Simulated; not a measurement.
## Run report: AlGa2As3, single-point calculation

The run: single-point calculation of AlGa2As3 (P4/mmm, 12 atoms in the cell). Method and program: DFT PBE, scalar-relativistic, plane waves, PAW, no spin polarisation.

The structure was made by a generator, so it may or may not be a known phase. Figures and captions count atoms from 1; the log counts them from 0 in places.

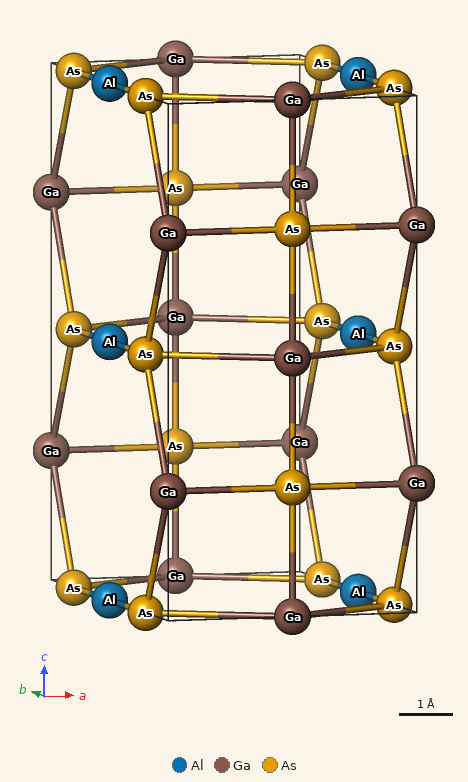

The structure as given in the input (ball-and-stick view of the cell of the calculation, seen slightly off an axis).

Summary

| quantity | value |
| --- | --- |
| outcome | converged |
| space group (tolerance 0.01 Å) | P4/mmm (123) |
| electrons treated | 148 |
| free energy | −45339.1142 eV |
| Fermi energy | 4.124 eV |
| gap on the k-point mesh | none (metallic) |
| pressure | 0.37 GPa |
| largest force (length of the vector) | 0.147 eV/Å |
| hardware | 1 thread of AMD EPYC (Zen 3), 189 GiB of memory available, shared host |
| wall time | 57 s |
| peak memory | 0.86 GiB |

The input
```yaml
crystal:
  lattice:
    - [-4.9911532416, 0.0, 0.0]
    - [0.0, 0.0, -7.6741640059]
    - [0.0, -9.9823064832, 0.0]
  atoms:
    - { symbol: Al, position: [1.0, 0.5, 0.5] }
    - { symbol: Al, position: [1.0, 0.5, 0.0] }
    - { symbol: Ga, position: [0.5, 1.0, 0.5] }
    - { symbol: Ga, position: [0.5, 1.0, 0.0] }
    - { symbol: Ga, position: [1.0, 1.0, 0.75] }
    - { symbol: Ga, position: [1.0, 1.0, 0.25] }
    - { symbol: As, position: [1.0, 0.8070496962, 1.0] }
    - { symbol: As, position: [1.0, 0.8070496962, 0.5] }
    - { symbol: As, position: [1.0, 0.1929503038, 1.0] }
    - { symbol: As, position: [1.0, 0.1929503038, 0.5] }
    - { symbol: As, position: [0.5, 1.0, 0.75] }
    - { symbol: As, position: [0.5, 1.0, 0.25] }
basis:
  ecutwfc: 420
kpoints:
  mp_grid: { grid: [4, 4, 2] }
hamiltonian:
  xc: pbe
scf:
  occupations: { method: gaussian, width: 0.2 }
  lower_state_search: "off"
output:
  forces: true
  stress: true
  eigenvalues: true
```

Launch command:
```bash
dft run input.yaml --threads 1 --pin off --max-ram 2560MiB --backend cpu --events-out ev --progress --plain --runs-dir out
```

Output
```
Engine: dft, x86_64-unknown-linux-gnu
Pseudopotentials: kind: paw
Pseudopotential: Al, paw, valence charge 3, recommended cutoff 420 eV (normal), Al.paw
Pseudopotential: Ga, paw, valence charge 13, recommended cutoff 420 eV (normal), Ga.paw
Pseudopotential: As, paw, valence charge 15, recommended cutoff 420 eV (normal), As.paw
Functional definition: PBE
  parameter kappa = 0.804
  parameter beta = 0.06672455060314922
  exchange = pbe_x(kappa = kappa, mu = beta*pi^2/3)
  correlation = pbe_c(beta = beta)
Crystal: 12 atoms, lattice volume = 382.352 Å³
Basis set: ecut = 420 eV, 7485 PW (Γ), exchange–correlation on 72×108×144 points (8 copies of the dense FFT grid, shifted against one another)
Bands: 89, of which v1, the nominal top of the filled ones, is band 74 counted from 1 (73 counted from 0)
Symmetry: 16 space group operations
Space group: P4/mmm (ITA 123), of the structure as read, at distance tolerance 7.3e-5 Å
k-points: 18 of 32
Non-local potential: Al, projectors of the file, l = 0: 2, l = 1: 2, l = 2: 1
Non-local potential: Ga, projectors of the file, l = 0: 2, l = 1: 2, l = 2: 3, l = 3: 1
Non-local potential: As, projectors of the file, l = 0: 2, l = 1: 2, l = 2: 3, l = 3: 1
PAW form: soft (Blöchl's): semilocal exchange-correlation on the pseudo side does not see the compensation charge
PAW one-centre angular grid: Al, 110 points (default); XC on 64 Gauss nodes
PAW one-centre angular grid: Ga, 590 points (default); XC on 64 Gauss nodes
PAW one-centre angular grid: As, 590 points (default); XC on 64 Gauss nodes
Initial density: superposition of atomic densities (neutral atoms: chi_scale 0, normalization atom), corrected by the library's trained network
Initial wavefunctions: pseudopotential atomic-orbital guess
Functional: x = pbe(κ = 0.804, μ = 0.2195149727645171), c = pbe(β = 0.06672455060314922)
SCF iter   1: F=—  HF=-45339.210307 eV  |F-HF|=—  |Δ(HF+E_count)|=         —  Δρ=5.66e-3  dr2=4.95e-1  ethr=1.77e-3  ⟨swp⟩=5.2  Hψ=5627  notcnv=0
preconditioner: auto → LDOS  [metal: Δε(μ)=0.087 eV  Ē_g=12.053 eV  σ=0.200 eV  W_gap=0.23  n_scr=76 (ndim 8)  ℏωp=17.8 eV  f_vac=0.253  D(μ)=7.68/eV (n_scr^D=44)  β→1.0]
SCF iter   2: F=—  HF=-45339.150393 eV  |F-HF|=—  |Δ(HF+E_count)|=   5.99e-2  Δρ=3.31e-3  dr2=2.31e-1  ethr=3.34e-4  ⟨swp⟩=2.0  Hψ=2296  notcnv=0  defer=103
SCF iter   3: F=—  HF=-45339.119152 eV  |F-HF|=—  |Δ(HF+E_count)|=   3.12e-2  Δρ=1.62e-3  dr2=2.81e-2  ethr=1.56e-4  ⟨swp⟩=2.0  Hψ=1947  notcnv=0  defer=103
SCF iter   4: F=—  HF=-45339.114807 eV  |F-HF|=—  |Δ(HF+E_count)|=   4.35e-3  Δρ=5.83e-4  dr2=3.64e-3  ethr=1.90e-5  ⟨swp⟩=2.0  Hψ=1831  notcnv=0  defer=103
SCF iter   5: F=—  HF=-45339.114417 eV  |F-HF|=—  |Δ(HF+E_count)|=   3.90e-4  Δρ=1.84e-4  dr2=5.42e-4  ethr=2.46e-6  ⟨swp⟩=1.9  Hψ=1610  notcnv=0  defer=103
SCF iter   6: F=—  HF=-45339.114327 eV  |F-HF|=—  |Δ(HF+E_count)|=   9.05e-5  Δρ=5.06e-5  dr2=2.52e-5  ethr=3.66e-7  ⟨swp⟩=2.1  Hψ=2847  notcnv=0  defer=103
SCF iter   7: F=—  HF=-45339.114230 eV  |F-HF|=—  |Δ(HF+E_count)|=   9.66e-5  Δρ=1.66e-5  dr2=1.14e-6  ethr=1.70e-8  ⟨swp⟩=2.0  Hψ=2944  notcnv=0  defer=23
SCF iter   8: F=—  HF=-45339.114230 eV  |F-HF|=—  |Δ(HF+E_count)|=   8.86e-8  Δρ=6.27e-6  dr2=1.43e-7  ethr=7.68e-10  ⟨swp⟩=2.0  Hψ=2290  notcnv=0  defer=23
SCF iter   9: F=-45339.114230 eV  HF=-45339.114230 eV  |F-HF|=1.69e-9  |Δ(HF+E_count)|=   1.38e-7  Δρ=1.62e-6  dr2=1.75e-8  ethr=6.76e-11  ⟨swp⟩=11.1  Hψ=7316  notcnv=0
SCF 1 converged in 9 iterations: F = -45339.114230 eV  dr2 = 1.75e-8
  greatest PAW one-centre occupation: 0.999 electrons in one spin orbital (limit 2), on the As atom at site 11 (counted from 0), in its partial waves of l = 2
SCF converged after 9 iterations
Free energy (F): -45339.114230 eV
Harris-Foulkes:  -45339.114230 eV  (|F-HF|=1.69e-9)
Internal energy: -45338.926648 eV  (E = F + TS)
E sigma→0 (E₀):  -45339.020439 eV
Entropy (-TS):   -0.187582 eV (-15.632 meV/atom)
Fermi energy:    4.124019 eV
--- Per-component energies (eV) ---
  E_band       = -2288.450952
  E_kinetic    = 1110.967305
  E_local      = -30483.251186  (includes V_loc(G=0)·N_el)
  E_nonlocal   = -2307.825373
  E_hartree    = 15195.251550
  E_xc         = -822.793176
  E_vxc        = -753.039145  (∫ρ·V_xc dr)
  E_paw        = -19892.479872  (= ΣΔE_a)
  E_vpaw       = -245.813552  (= ΣTr[D̂ρ^β])
  E_aug_tail   = -0.000399  (compensation charges beyond the density's cutoff)
  E_ewald      = -8138.795496
  E_smearing   = -0.187582  (= −TS)
  E_closure    = 0.000000  (closes the sum)
  Σ components = -45339.114230   (vs F -45339.114230, Δ=0.00e0)
--- Forces (eV/Å), atoms counted from 1 ---
  atom   1  Al     0.00000000    -0.00000000    -0.00000000
  atom   2  Al     0.00000000    -0.00000000     0.00000000
  atom   3  Ga     0.00000000    -0.00000000     0.00000000
  atom   4  Ga     0.00000000    -0.00000000     0.00000000
  atom   5  Ga     0.00000000     0.00000000     0.00000000
  atom   6  Ga     0.00000000     0.00000000     0.00000000
  atom   7  As     0.00000000     0.00000000    -0.14742808
  atom   8  As     0.00000000     0.00000000    -0.14742808
  atom   9  As     0.00000000     0.00000000     0.14742808
  atom  10  As     0.00000000     0.00000000     0.14742808
  atom  11  As     0.00000000     0.00000000     0.00000000
  atom  12  As     0.00000000     0.00000000     0.00000000
  max |Σ_I F_I| component: 2.78e-17 eV/Å
--- Stress (GPa, compression-positive) ---
        0.765290       0.000000      -0.000000
        0.000000       0.765291       0.000000
       -0.000000       0.000000      -0.418269
  P = ⅓ Tr σ = 0.3708 GPa (3.708 kbar)
--- Band table (eV; the first three rows and the last of 18) ---
  k-point 0: bands = ["-31.1258", "-31.1256", "-31.1076", "-31.1076", "-31.1076", "-31.1076", "-31.0942", "-31.0936", "-31.0779", "-31.0779", "-30.8035", "-30.8035", "-30.7834", "-30.7834", "-30.7717", "-30.7717", "-30.7717", "-30.7716", "-30.7657", "-30.7657", "-30.7657", "-30.7657", "-30.7269", "-30.7268", "-30.7262", "-30.7262", "-30.7251", "-30.7251", "-30.7245", "-30.7245", "-10.5528", "-10.4252", "-10.3650", "-10.3504", "-10.3252", "-10.3228", "-10.3156", "-10.3156", "-10.3134", "-10.3119", "-10.3023", "-10.2955", "-10.2823", "-10.2796", "-10.2791", "-10.2759", "-10.2752", "-10.2718", "-10.2718", "-10.2216", "-7.8552", "-6.9590", "-6.7560", "-5.5721", "-5.5310", "-5.3977", "-2.2292", "-1.3012", "-0.1850", "0.0236", "0.0236", "0.1100", "0.4560", "0.9914", "1.5462", "1.6937", "2.3890", "3.2163", "3.2163", "3.2777", "3.5229", "3.9207", "3.9207", "3.9330", "3.9407", "4.0455", "4.8212", "5.4358", "5.9161", "6.2654", "6.4243", "6.4243", "6.5945", "6.8149", "6.9130", "7.0067", "8.0937", "9.2237", "9.5955"]
  k-point 1: bands = ["-31.1257", "-31.1257", "-31.1076", "-31.1076", "-31.1076", "-31.1076", "-31.0939", "-31.0939", "-31.0779", "-31.0779", "-30.8035", "-30.8035", "-30.7834", "-30.7834", "-30.7717", "-30.7717", "-30.7716", "-30.7716", "-30.7657", "-30.7657", "-30.7657", "-30.7657", "-30.7268", "-30.7268", "-30.7262", "-30.7262", "-30.7251", "-30.7251", "-30.7245", "-30.7245", "-10.5024", "-10.5024", "-10.3371", "-10.3371", "-10.3191", "-10.3191", "-10.3152", "-10.3152", "-10.3138", "-10.3138", "-10.3121", "-10.3121", "-10.2884", "-10.2884", "-10.2758", "-10.2758", "-10.2734", "-10.2734", "-10.2389", "-10.2389", "-7.6011", "-7.6011", "-5.9533", "-5.9533", "-5.4657", "-5.4657", "-1.8834", "-1.8834", "-0.5746", "-0.5746", "0.3470", "0.3470", "1.2299", "1.2299", "1.9661", "1.9661", "2.6052", "2.6052", "2.9349", "2.9349", "3.5052", "3.5052", "3.9814", "3.9814", "4.4547", "4.4547", "4.8925", "4.8925", "5.2219", "5.2219", "6.2887", "6.2887", "7.1876", "7.1876", "7.3782", "7.3782", "8.8696", "8.8696", "9.1664"]
  k-point 2: bands = ["-31.1258", "-31.1256", "-31.1076", "-31.1076", "-31.1076", "-31.1076", "-31.0942", "-31.0936", "-31.0779", "-31.0779", "-30.8033", "-30.8033", "-30.7837", "-30.7837", "-30.7717", "-30.7717", "-30.7717", "-30.7717", "-30.7657", "-30.7657", "-30.7657", "-30.7657", "-30.7269", "-30.7268", "-30.7262", "-30.7262", "-30.7251", "-30.7251", "-30.7245", "-30.7245", "-10.5528", "-10.4252", "-10.3649", "-10.3503", "-10.3252", "-10.3229", "-10.3156", "-10.3156", "-10.3134", "-10.3119", "-10.3023", "-10.2955", "-10.2823", "-10.2796", "-10.2791", "-10.2759", "-10.2752", "-10.2718", "-10.2718", "-10.2216", "-7.8332", "-6.9016", "-6.7556", "-5.7410", "-5.5584", "-5.4454", "-1.9548", "-0.8708", "-0.1666", "0.0326", "0.0326", "0.2667", "0.4575", "0.9919", "1.4272", "1.7135", "1.7392", "2.3924", "2.8438", "3.2609", "3.2609", "3.7160", "3.7160", "3.7874", "4.1100", "4.1720", "4.9596", "5.9466", "6.7222", "6.7222", "6.7491", "6.8593", "6.8714", "6.9325", "6.9325", "7.4301", "8.5414", "9.0356", "9.3935"]
  k-point 17: bands = ["-31.1255", "-31.1255", "-31.1076", "-31.1076", "-31.1076", "-31.1076", "-31.0933", "-31.0933", "-31.0779", "-31.0779", "-30.8030", "-30.8030", "-30.7839", "-30.7839", "-30.7717", "-30.7717", "-30.7717", "-30.7717", "-30.7657", "-30.7657", "-30.7657", "-30.7657", "-30.7268", "-30.7268", "-30.7262", "-30.7262", "-30.7251", "-30.7251", "-30.7245", "-30.7245", "-10.3959", "-10.3959", "-10.3656", "-10.3656", "-10.3409", "-10.3409", "-10.3171", "-10.3171", "-10.3114", "-10.3114", "-10.2990", "-10.2990", "-10.2906", "-10.2906", "-10.2675", "-10.2675", "-10.2660", "-10.2660", "-10.2656", "-10.2656", "-6.7090", "-6.7090", "-6.6532", "-6.6532", "-5.6618", "-5.6618", "-2.1974", "-2.1974", "-1.8526", "-1.8526", "0.4008", "0.4008", "0.8620", "0.8620", "1.5941", "1.5941", "2.6289", "2.6289", "3.2667", "3.2667", "3.5335", "3.5335", "3.9325", "3.9325", "5.8505", "5.8505", "6.0819", "6.0819", "6.6748", "6.6748", "7.4045", "7.4045", "7.6728", "7.6728", "8.1860", "8.1860", "8.7936", "8.7936", "9.1553"]
```

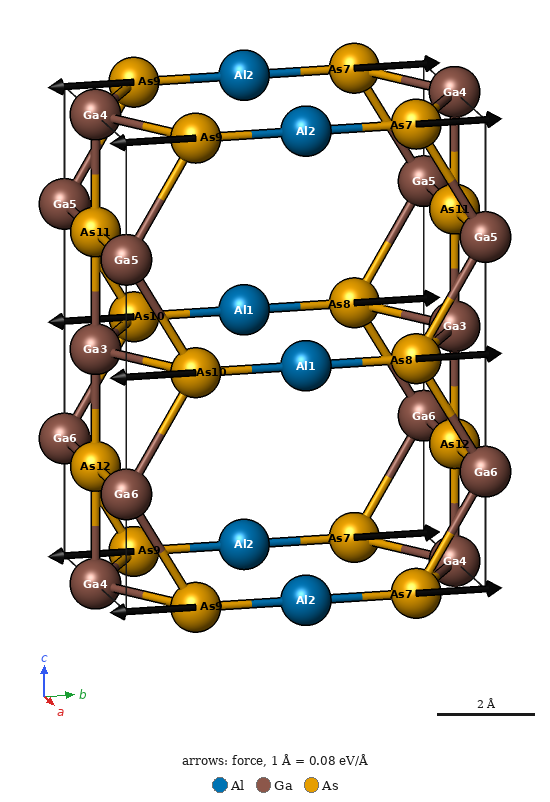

Forces on the atoms as black arrows (ball-and-stick view of the cell of the calculation, seen slightly off an axis; atoms are numbered from 1 in the order of the input). The largest act on As7, As8, As9, As10 (0.15 eV/Å). The geometry is not a stationary point of this energy.

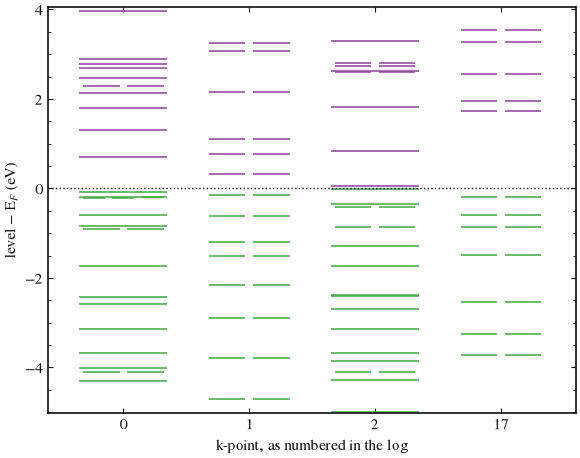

Kohn–Sham levels near the Fermi level (dotted) at the few k-points that the log prints; levels within 0.02 eV of each other stand side by side. The system is metallic on the full mesh.
